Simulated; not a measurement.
**Run report: C2H7AlOS, nudged elastic band (part 1 of 2)**

C2H7AlOS, computed with RKS BHLYP-D4/def2-SVP.

It belongs to a series of runs on one base structure; here: band between the two ends. Figures and captions count atoms from 1; the log counts them from 0 in places.

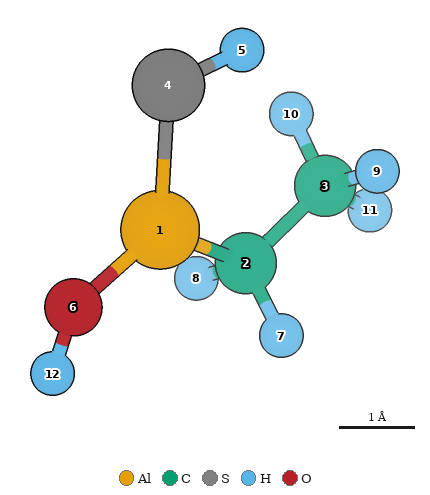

The starting structure (ball-and-stick view, seen at a tilt; atoms are numbered from 1 in the order of the input). Sticks mark near contacts.

Key numbers:

```csv
quantity,value
outcome,converged
"highest image above the start",2.229 eV
"highest image above the end",1.234 eV
hardware,"2 threads of Arm Neoverse V1, 24 GiB of memory available, shared host"
wall time,19 min (CPU time 36 min)
peak memory,0.26 GiB
```

Notes:

Whether the highest image is a saddle point, and of what order, was not checked.

Input:
```yaml
crystal:
  periodic: [false, false, false]
  atoms:
    - { symbol: Al, position_ang: [-0.055431, 1.284099, 0.316362] }
    - { symbol: C, position_ang: [0.541518, -0.570549, 0.423667] }
    - { symbol: C, position_ang: [-0.085566, -1.549626, -0.567435] }
    - { symbol: S, position_ang: [-1.640658, 1.920104, -1.038919] }
    - { symbol: H, position_ang: [-1.836553, 0.693272, -1.546688] }
    - { symbol: O, position_ang: [0.578905, 2.542316, 1.241785] }
    - { symbol: H, position_ang: [1.634631, -0.5712, 0.316149] }
    - { symbol: H, position_ang: [0.363584, -0.910473, 1.453209] }
    - { symbol: H, position_ang: [0.108361, -1.258775, -1.604727] }
    - { symbol: H, position_ang: [-1.172436, -1.604864, -0.448933] }
    - { symbol: H, position_ang: [0.301476, -2.565868, -0.442018] }
    - { symbol: H, position_ang: [1.261972, 2.591564, 1.897546] }
basis:
  gaussian: { orbitals: def2-SVP }
hamiltonian:
  xc: { name: BHLYP }
  dispersion: d4
neb:
  order_check: false
  images: 9
  f_tol: 0.05
  max_iterations: 54
  final_atoms:
    - { symbol: Al, position_ang: [-0.5064639, 2.66123491, 0.28245683] }
    - { symbol: C, position_ang: [0.14311857, -0.53302552, -0.02411704] }
    - { symbol: C, position_ang: [-0.01420111, -1.93975916, -0.57510522] }
    - { symbol: S, position_ang: [-1.93153498, 3.08181357, -1.04549456] }
    - { symbol: H, position_ang: [-0.55256919, 0.1491559, -0.52889827] }
    - { symbol: O, position_ang: [0.66141305, 2.39465189, 1.42112774] }
    - { symbol: H, position_ang: [1.15903996, -0.15354647, -0.17737237] }
    - { symbol: H, position_ang: [-0.0687403, -0.49919736, 1.04953984] }
    - { symbol: H, position_ang: [0.19370297, -1.96804769, -1.64835696] }
    - { symbol: H, position_ang: [-1.03102936, -2.31397964, -0.42625628] }
    - { symbol: H, position_ang: [0.67103704, -2.63680496, -0.08451945] }
    - { symbol: H, position_ang: [1.27603025, 1.75750453, 1.75699372] }
  initial_path:
    images:
      - { positions_ang: [[-0.055431, 1.284099, 0.316362], [0.541518, -0.570549, 0.423667], [-0.085566, -1.549626, -0.567435], [-1.640658, 1.920104, -1.038919], [-1.836553, 0.693272, -1.546688], [0.578905, 2.542316, 1.241785], [1.634631, -0.5712, 0.316149], [0.363584, -0.910473, 1.453209], [0.108361, -1.258775, -1.604727], [-1.172436, -1.604864, -0.448933], [0.301476, -2.565868, -0.442018], [1.261972, 2.591564, 1.897546]] }
      - { positions_ang: [[-0.08190478, 1.39051078, 0.31425665], [0.46717268, -0.542636, 0.34044126], [-0.10337207, -1.59306057, -0.58393951], [-1.64073259, 1.91021602, -1.07176959], [-1.61252785, 0.64093293, -1.36477757], [0.61695861, 2.51284171, 1.29325777], [1.55349153, -0.4970529, 0.21677278], [0.29869708, -0.83373377, 1.3815584], [0.07780133, -1.34880893, -1.62934441], [-1.17971158, -1.69087949, -0.44892537], [0.33385587, -2.56609765, -0.40792863], [1.27007476, 2.61776788, 1.96039622]] }
      - { positions_ang: [[-0.10837856, 1.49692256, 0.31215131], [0.39282736, -0.51472301, 0.25721552], [-0.12117813, -1.63649514, -0.60044402], [-1.64080717, 1.90032804, -1.10462018], [-1.38850271, 0.58859387, -1.18286715], [0.65501223, 2.48336742, 1.34473054], [1.47235207, -0.4229058, 0.11739657], [0.23381017, -0.75699454, 1.30990779], [0.04724166, -1.43884286, -1.65396182], [-1.18698717, -1.77689498, -0.44891774], [0.36623574, -2.5663273, -0.37383927], [1.27817751, 2.64397175, 2.02324644]] }
      - { positions_ang: [[-0.13485234, 1.60333434, 0.31004596], [0.31848204, -0.48681001, 0.17398978], [-0.1389842, -1.67992971, -0.61694853], [-1.64088176, 1.89044006, -1.13747076], [-1.16447756, 0.5362548, -1.00095672], [0.69306584, 2.45389312, 1.39620332], [1.3912126, -0.3487587, 0.01802035], [0.16892325, -0.68025532, 1.23825719], [0.01668199, -1.52887679, -1.67857923], [-1.19426275, -1.86291047, -0.44891011], [0.39861561, -2.56655695, -0.3397499], [1.28628027, 2.67017563, 2.08609666]] }
      - { positions_ang: [[-0.16132611, 1.70974612, 0.30794062], [0.24413672, -0.45889701, 0.09076405], [-0.15679027, -1.72336428, -0.63345304], [-1.64095634, 1.88055208, -1.17032135], [-0.94045241, 0.48391574, -0.8190463], [0.73111946, 2.42441883, 1.44767609], [1.31007314, -0.2746116, -0.08135586], [0.10403633, -0.60351609, 1.16660658], [-0.01387768, -1.61891072, -1.70319664], [-1.20153834, -1.94892597, -0.44890248], [0.43099548, -2.56678661, -0.30566054], [1.29438303, 2.69637951, 2.14894688]] }
      - { positions_ang: [[-0.18779989, 1.8161579, 0.30583527], [0.1697914, -0.43098402, 0.00753831], [-0.17459633, -1.76679885, -0.64995755], [-1.64103093, 1.87066411, -1.20317194], [-0.71642726, 0.43157667, -0.63713587], [0.76917307, 2.39494454, 1.49914886], [1.22893367, -0.20046451, -0.18073208], [0.03914942, -0.52677686, 1.09495598], [-0.04443735, -1.70894465, -1.72781405], [-1.20881392, -2.03494146, -0.44889485], [0.46337535, -2.56701626, -0.27157117], [1.30248578, 2.72258338, 2.2117971]] }
      - { positions_ang: [[-0.25153269, 1.9851733, 0.30115958], [0.16445683, -0.45139232, 0.00120724], [-0.14251729, -1.80139091, -0.63498709], [-1.69913174, 2.112894, -1.17163646], [-0.68365565, 0.37509252, -0.61548835], [0.74762107, 2.39488601, 1.48354464], [1.21495493, -0.1910809, -0.18006014], [0.01757147, -0.52126096, 1.08587275], [0.00319071, -1.76076526, -1.71192263], [-1.17325701, -2.09074909, -0.44436714], [0.50490769, -2.580974, -0.23416083], [1.29719468, 2.52956761, 2.12083642]] }
      - { positions_ang: [[-0.31526549, 2.15418871, 0.29648389], [0.15912227, -0.47180062, -0.00512383], [-0.11043824, -1.83598297, -0.62001662], [-1.75723255, 2.35512389, -1.14010099], [-0.65088403, 0.31860836, -0.59384083], [0.72606906, 2.39482748, 1.46794041], [1.20097618, -0.18169729, -0.17938819], [-0.00400647, -0.51574506, 1.07678952], [0.05081878, -1.81258587, -1.69603121], [-1.1377001, -2.14655673, -0.43983942], [0.54644003, -2.59493174, -0.19675048], [1.29190357, 2.33655184, 2.02987575]] }
      - { positions_ang: [[-0.3789983, 2.32320411, 0.29180821], [0.1537877, -0.49220892, -0.0114549], [-0.0783592, -1.87057504, -0.60504615], [-1.81533336, 2.59735378, -1.10856551], [-0.61811242, 0.26212421, -0.57219331], [0.70451706, 2.39476895, 1.45233619], [1.18699744, -0.17231369, -0.17871625], [-0.02558441, -0.51022916, 1.06770629], [0.09844684, -1.86440647, -1.68013979], [-1.10214319, -2.20236437, -0.43531171], [0.58797236, -2.60888948, -0.15934014], [1.28661246, 2.14353607, 1.93891507]] }
      - { positions_ang: [[-0.4427311, 2.49221951, 0.28713252], [0.14845314, -0.51261722, -0.01778597], [-0.04628015, -1.9051671, -0.59007569], [-1.87343417, 2.83958368, -1.07703004], [-0.58534081, 0.20564006, -0.55054579], [0.68296506, 2.39471042, 1.43673197], [1.1730187, -0.16293008, -0.17804431], [-0.04716236, -0.50471326, 1.05862307], [0.14607491, -1.91622708, -1.66424837], [-1.06658627, -2.258172, -0.430784], [0.6295047, -2.62284722, -0.1219298], [1.28132135, 1.9505203, 1.8479544]] }
      - { positions_ang: [[-0.5064639, 2.66123491, 0.28245683], [0.14311857, -0.53302552, -0.02411704], [-0.01420111, -1.93975916, -0.57510522], [-1.93153498, 3.08181357, -1.04549456], [-0.55256919, 0.1491559, -0.52889827], [0.66141305, 2.39465189, 1.42112774], [1.15903996, -0.15354647, -0.17737237], [-0.0687403, -0.49919736, 1.04953984], [0.19370297, -1.96804769, -1.64835696], [-1.03102936, -2.31397964, -0.42625628], [0.67103704, -2.63680496, -0.08451945], [1.27603025, 1.75750453, 1.75699372]] }
```

Run as:
```bash
dft run input.yaml --threads 2 --pin off --max-ram 3072MiB --backend cpu --events-out ev --progress --plain --runs-dir out
```

The program's output:
```
Engine: dft, aarch64-unknown-linux-gnu
Functional definition: BHLYP
  parameter a = 0.5
  exchange = (1 - a)*b88_x + a*exact_x
  correlation = lyp_c
1191 factors; integrals over basis functions are off by at most 4.1e-4 eV
mean field evaluation 1: about -21651.8054 eV, gradient 6.0e1 eV
mean field evaluation 2: about -21650.9452 eV, gradient 6.5e1 eV
mean field evaluation 4: about -21659.3277 eV, gradient 2.2e0 eV
mean field evaluation 8: about -21659.3818 eV, gradient 1.1e-1 eV
mean field evaluation 16: about -21659.3818 eV, gradient 2.3e-5 eV
mean field -21659.38183211 eV, -795.9676010736 hartree, gradient 2.3e-5 eV, S^2 0.000000; 0 other end points of the search recorded, 0 dependent functions left out
the calculation of the forces begins
reference -21659.38200620 eV, -795.9676074716 hartree; 28, 28 occupied and 85, 85 virtual orbitals, 1191 factors
1192 factors; integrals over basis functions are off by at most 9.0e-4 eV
mean field evaluation 32: about -21658.4218 eV, gradient 4.9e-5 eV
mean field -21658.42175296 eV, -795.9323188157 hartree, gradient 4.9e-5 eV, S^2 0.000000; 0 other end points of the search recorded, 0 dependent functions left out
[... from here on the field's lines of each further geometry are left out, up to the last ...]
NEB iter   1: max|band force component| = 1.088e1 eV/Å  barrier→ = 2.5436 eV  barrier← = 1.5494 eV  Δτ_max = 0.2000 Å  (303 SCF iters)
NEB iter   2: max|band force component| = 1.176e0 eV/Å  barrier→ = 2.1478 eV  barrier← = 1.1536 eV  Δτ_max = 0.2000 Å  (278 SCF iters)
NEB iter   3: max|band force component| = 1.634e0 eV/Å  barrier→ = 2.0531 eV  barrier← = 1.0589 eV  Δτ_max = 0.0702 Å  (286 SCF iters)
NEB iter   4: max|band force component| = 1.279e0 eV/Å  barrier→ = 2.0590 eV  barrier← = 1.0648 eV  CI = image 4  Δτ_max = 0.1013 Å  (295 SCF iters)
NEB iter   5: max|band force component| = 7.385e-1 eV/Å  barrier→ = 2.2229 eV  barrier← = 1.2287 eV  CI = image 4  Δτ_max = 0.1504 Å  (281 SCF iters)
NEB iter   6: max|band force component| = 5.703e-1 eV/Å  barrier→ = 2.2872 eV  barrier← = 1.2929 eV  CI = image 4  Δτ_max = 0.0476 Å  (284 SCF iters)
NEB iter   7: max|band force component| = 2.030e-1 eV/Å  barrier→ = 2.2883 eV  barrier← = 1.2941 eV  CI = image 4  Δτ_max = 0.0123 Å  (270 SCF iters)
NEB iter   8: max|band force component| = 1.609e-1 eV/Å  barrier→ = 2.2879 eV  barrier← = 1.2936 eV  CI = image 4  Δτ_max = 0.1580 Å  (228 SCF iters)
NEB iter   9: max|band force component| = 4.859e-1 eV/Å  barrier→ = 2.2878 eV  barrier← = 1.2935 eV  CI = image 4  Δτ_max = 0.0444 Å  (257 SCF iters)
NEB iter  10: max|band force component| = 2.193e-1 eV/Å  barrier→ = 2.2877 eV  barrier← = 1.2934 eV  CI = image 4  Δτ_max = 0.0814 Å  (268 SCF iters)
NEB iter  11: max|band force component| = 1.765e-1 eV/Å  barrier→ = 2.2875 eV  barrier← = 1.2933 eV  CI = image 4  Δτ_max = 0.0806 Å  (265 SCF iters)
NEB iter  12: max|band force component| = 3.772e-1 eV/Å  barrier→ = 2.2872 eV  barrier← = 1.2930 eV  CI = image 4  Δτ_max = 0.0409 Å  (254 SCF iters)
NEB iter  13: max|band force component| = 1.889e-1 eV/Å  barrier→ = 2.2869 eV  barrier← = 1.2927 eV  CI = image 4  Δτ_max = 0.0411 Å  (270 SCF iters)
NEB iter  14: max|band force component| = 8.574e-2 eV/Å  barrier→ = 2.2864 eV  barrier← = 1.2922 eV  CI = image 4  Δτ_max = 0.0550 Å  (268 SCF iters)
NEB iter  15: max|band force component| = 6.748e-2 eV/Å  barrier→ = 2.2860 eV  barrier← = 1.2918 eV  CI = image 4  Δτ_max = 0.0253 Å  (255 SCF iters)
NEB iter  16: max|band force component| = 4.826e-2 eV/Å  barrier→ = 2.2855 eV  barrier← = 1.2913 eV  CI = image 4  Δτ_max = 0.0091 Å  (252 SCF iters)
NEB iter  17: max|band force component| = 4.826e-2 eV/Å  barrier→ = 2.2850 eV  barrier← = 1.2908 eV  CI = image 4  Δτ_max = 0.0099 Å  (25 SCF iters)
NEB iter  18: max|band force component| = 8.215e-2 eV/Å  barrier→ = 2.2844 eV  barrier← = 1.2902 eV  CI = image 4  Δτ_max = 0.0371 Å  (25 SCF iters)
NEB iter  19: max|band force component| = 5.338e-2 eV/Å  barrier→ = 2.2836 eV  barrier← = 1.2894 eV  CI = image 4  Δτ_max = 0.0167 Å  (282 SCF iters)
NEB iter  20: max|band force component| = 5.756e-2 eV/Å  barrier→ = 2.2827 eV  barrier← = 1.2885 eV  CI = image 4  Δτ_max = 0.0246 Å  (283 SCF iters)
NEB iter  21: max|band force component| = 6.332e-2 eV/Å  barrier→ = 2.2814 eV  barrier← = 1.2872 eV  CI = image 4  Δτ_max = 0.0300 Å  (281 SCF iters)
NEB iter  22: max|band force component| = 7.077e-2 eV/Å  barrier→ = 2.2795 eV  barrier← = 1.2853 eV  CI = image 4  Δτ_max = 0.0395 Å  (281 SCF iters)
NEB iter  23: max|band force component| = 7.909e-2 eV/Å  barrier→ = 2.2769 eV  barrier← = 1.2827 eV  CI = image 4  Δτ_max = 0.0678 Å  (281 SCF iters)
NEB iter  24: max|band force component| = 9.362e-2 eV/Å  barrier→ = 2.2742 eV  barrier← = 1.2800 eV  CI = image 4  Δτ_max = 0.0341 Å  (279 SCF iters)
NEB iter  25: max|band force component| = 9.374e-2 eV/Å  barrier→ = 2.2712 eV  barrier← = 1.2770 eV  CI = image 4  Δτ_max = 0.0343 Å  (273 SCF iters)
NEB iter  26: max|band force component| = 9.935e-2 eV/Å  barrier→ = 2.2681 eV  barrier← = 1.2739 eV  CI = image 4  Δτ_max = 0.0338 Å  (273 SCF iters)
NEB iter  27: max|band force component| = 1.079e-1 eV/Å  barrier→ = 2.2646 eV  barrier← = 1.2704 eV  CI = image 4  Δτ_max = 0.0343 Å  (274 SCF iters)
NEB iter  28: max|band force component| = 1.076e-1 eV/Å  barrier→ = 2.2602 eV  barrier← = 1.2660 eV  CI = image 4  Δτ_max = 0.0683 Å  (272 SCF iters)
NEB iter  29: max|band force component| = 1.568e-1 eV/Å  barrier→ = 2.2544 eV  barrier← = 1.2602 eV  CI = image 4  Δτ_max = 0.0342 Å  (269 SCF iters)
NEB iter  30: max|band force component| = 1.091e-1 eV/Å  barrier→ = 2.2485 eV  barrier← = 1.2543 eV  CI = image 4  Δτ_max = 0.0686 Å  (270 SCF iters)
NEB iter  31: max|band force component| = 1.562e-1 eV/Å  barrier→ = 2.2396 eV  barrier← = 1.2454 eV  CI = image 4  Δτ_max = 0.0342 Å  (276 SCF iters)
NEB iter  32: max|band force component| = 2.576e-1 eV/Å  barrier→ = 2.2350 eV  barrier← = 1.2408 eV  CI = image 4  Δτ_max = 0.0171 Å  (281 SCF iters)
NEB iter  33: max|band force component| = 1.431e-1 eV/Å  barrier→ = 2.2330 eV  barrier← = 1.2388 eV  CI = image 4  Δτ_max = 0.0341 Å  (258 SCF iters)
NEB iter  34: max|band force component| = 1.456e-1 eV/Å  barrier→ = 2.2305 eV  barrier← = 1.2363 eV  CI = image 4  Δτ_max = 0.0686 Å  (267 SCF iters)
NEB iter  35: max|band force component| = 1.653e-1 eV/Å  barrier→ = 2.2293 eV  barrier← = 1.2351 eV  CI = image 4  Δτ_max = 0.1367 Å  (257 SCF iters)
NEB iter  36: max|band force component| = 1.785e-1 eV/Å  barrier→ = 2.2288 eV  barrier← = 1.2346 eV  CI = image 4  Δτ_max = 0.0686 Å  (238 SCF iters)
NEB iter  37: max|band force component| = 9.948e-2 eV/Å  barrier→ = 2.2287 eV  barrier← = 1.2345 eV  CI = image 4  Δτ_max = 0.0689 Å  (232 SCF iters)
NEB iter  38: max|band force component| = 1.816e-1 eV/Å  barrier→ = 2.2286 eV  barrier← = 1.2344 eV  CI = image 4  Δτ_max = 0.0341 Å  (235 SCF iters)
NEB iter  39: max|band force component| = 9.685e-2 eV/Å  barrier→ = 2.2286 eV  barrier← = 1.2344 eV  CI = image 4  Δτ_max = 0.0688 Å  (221 SCF iters)
```
